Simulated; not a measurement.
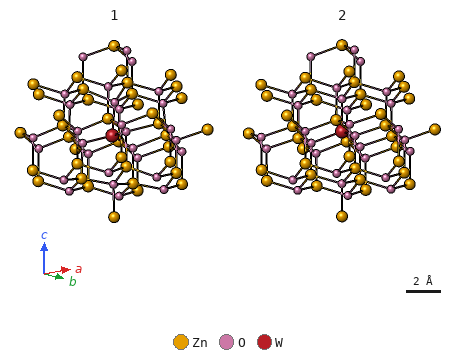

Two geometries of a defect cell of composition Zn47O48W, drawn at one scale. One is the start of a relaxation, the other its converged end. A ball-and-stick model of the atoms within 5.8 Å of the atom that moves most (axes of the cell of the calculation (origin shifted)), seen from a free direction.

Method: DFT, PBEsol, PAW, plane waves. Set-up: plane-wave cutoff 420 eV; k-point mesh 1 × 1 × 1; mesh shifted by (0.25, 0.25, 0.25); no spin polarisation; atoms relaxed in a fixed cell; force threshold 0.03 eV/Å; at most 80 steps.

Which one is relaxed?

Structure 1 is the relaxed one. Over 12 geometry steps the energy falls by 1.719 eV per cell of the calculation. Largest force component: 1.5 eV/Å at the start, 0.017 eV/Å at the end. The W atom moves most: 0.31 Å along [−2 1 −2]. By element the largest moves are W 0.31 Å, O 0.28 Å, Zn 0.24 Å. The lattice vectors keep their values. Some distances before and after: O–Zn 1.914 → 2.144 Å, O–Zn 1.988 → 2.172 Å, O–Zn 1.981 → 2.136 Å, O–W 1.958 → 1.834 Å. Bond angles that change, for instance: O–W–O 107.2° → 83.3°, O–W–O 110.5° → 126.7°, Zn–O–W 110.7° → 125.6°.

The PBEsol relaxation behind this (96 atoms in its input) needed 12 s of wall time on one NVIDIA GB200 GPU, with 8 threads of Arm Neoverse V2. Command: `dft run in.yaml --threads 8 --pin off --max-ram 118750MiB --runs-dir r --events-out ev --progress --plain --backend cuda --devices 0, --max-vram 170GiB`. The host was shared, so the time is rough. The program was a development build.
